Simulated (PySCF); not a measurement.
**CoH2S2: EPR calculation**

- system: CoH2S2 (Co(SH)2), multiplicity 4, SMILES [SH][Co][SH]
- method: UKS PBE, IGLO-III on S, def2-TZVP-core on Co, pcH-1 on H, non-relativistic, mean-field spin-orbit, GIAO (PySCF 2.14.0)

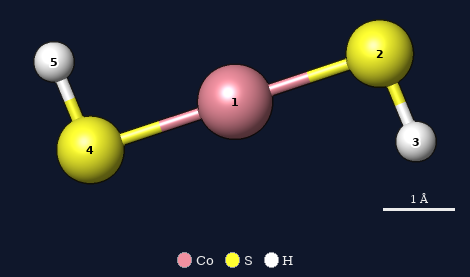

*The input geometry (ball-and-stick view, seen on its broad side; atoms are numbered from 1 in the order of the input). Sticks mark near contacts.*

### Key numbers

- outcome: converged
- total energy: −2179.880888 hartree
- ⟨S²⟩: 3.758
- isotropic g: 2.1065
- hardware: 1 CPU thread, shared host
- wall time: 19 s
- peak memory: 0.81 GiB

### Remarks

DFT tends to underestimate g shifts of metal centres. The electronic state found may not be the lowest one.

### The input
```
{"job": {"kind": "epr", "xc": "PBE"}, "charge": 0, "multiplicity": 4}
Co    -0.000473     0.004339    -0.000309
S     -0.034380     0.120994     2.182157
H      1.261762     0.504334     2.277461
S      0.031662    -0.112699    -2.183313
H     -1.258560    -0.516968    -2.276006
```

The first line tells a small driver script what to run in PySCF; the rest is the geometry in Å.

### The program's output
```
UKS, coarse grid
  cycle   1  E = -2158.92826410  |g| = 5.82e+00
  cycle   2  E = -2086.50571578  |g| = 1.82e+01
  cycle   3  E = -2122.66589196  |g| = 1.46e+01
  cycle   4  E = -2136.89288189  |g| = 1.30e+01
  cycle   5  E = -2141.44822662  |g| = 1.22e+01
  cycle   6  E = -2153.60792425  |g| = 1.02e+01
  cycle   7  E = -2153.70960168  |g| = 9.91e+00
  cycle   8  E = -2172.06658800  |g| = 6.29e+00
  cycle   9  E = -2173.67569213  |g| = 4.92e+00
  cycle  10  E = -2144.63000665  |g| = 8.49e+00
  cycle  11  E = -2179.04905037  |g| = 1.72e+00
  cycle  12  E = -2177.86067599  |g| = 2.86e+00
  cycle  13  E = -2179.57760060  |g| = 9.81e-01
  cycle  14  E = -2179.18494249  |g| = 1.27e+00
  cycle  15  E = -2179.87545088  |g| = 9.40e-02
  cycle  16  E = -2179.87204512  |g| = 1.47e-01
  cycle  17  E = -2179.88042232  |g| = 3.56e-02
  cycle  18  E = -2179.88071840  |g| = 1.67e-02
  cycle  19  E = -2179.88084887  |g| = 3.74e-03
  cycle  20  E = -2179.88085536  |g| = 1.77e-03
  cycle  21  E = -2179.88085568  |g| = 9.92e-04
UKS, final grid
  cycle   1  E = -2179.88085489  |g| = 6.03e-03
  cycle   2  E = -2179.88042160  |g| = 4.18e-02
  cycle   3  E = -2179.88086487  |g| = 6.52e-04
  cycle   4  E = -2179.88086529  |g| = 4.31e-04
  cycle   5  E = -2179.88086575  |g| = 2.97e-04
  cycle   6  E = -2179.88086642  |g| = 2.69e-04
  cycle   7  E = -2179.88086787  |g| = 2.47e-04
  cycle   8  E = -2179.88086977  |g| = 2.38e-04
  cycle   9  E = -2179.88087123  |g| = 2.54e-04
  cycle  10  E = -2179.88087554  |g| = 2.18e-04
  cycle  11  E = -2179.88088233  |g| = 2.25e-04
  cycle  12  E = -2179.88088250  |g| = 1.99e-04
  cycle  13  E = -2179.88088649  |g| = 3.88e-04
  cycle  14  E = -2179.88088680  |g| = 1.41e-04
  cycle  15  E = -2179.88088769  |g| = 4.72e-04
  cycle  16  E = -2179.88088777  |g| = 2.75e-04
  cycle  17  E = -2179.88088712  |g| = 3.82e-04
  cycle  18  E = -2179.88088778  |g| = 4.21e-05
  cycle  19  E = -2179.88088781  |g| = 3.02e-05
  cycle  20  E = -2179.88088781  |g| = 2.55e-05
E = -2179.88088781 Eh   <S^2> = 3.7584 (exact 3.7500)
g shifts (ppm)      1          2          3
  rmc          -734       -734       -734
  gc             83         57         52
  oz_so       77457      91500     145567
  total       76806      90823     144885
hyperfine (MHz)  atom isotope    a_iso     a_fc   dipolar eigenvalues
    0  59Co     421.80     353.31    -37.50     13.67     23.82
    1   33S       1.82       1.71     -7.94     -5.92     13.86
    2    1H      -5.39      -5.47     -3.30     -2.52      5.82
    3   33S       1.82       1.71     -7.93     -5.92     13.86
    4    1H      -5.37      -5.45     -3.30     -2.52      5.81
zero-field splitting (cm-1)  D = -6.4287  E = -1.9689  (spin-spin -0.4021, spin-orbit -6.0292)
```

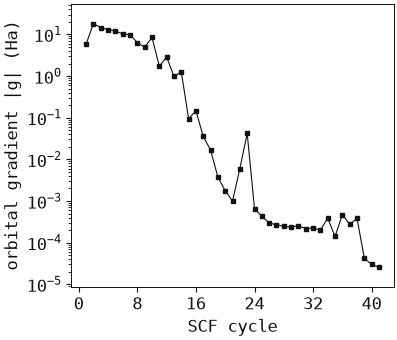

*Convergence of the self-consistent field: orbital gradient |g| against the SCF cycle.*

All cycles printed in the log are drawn one after another.
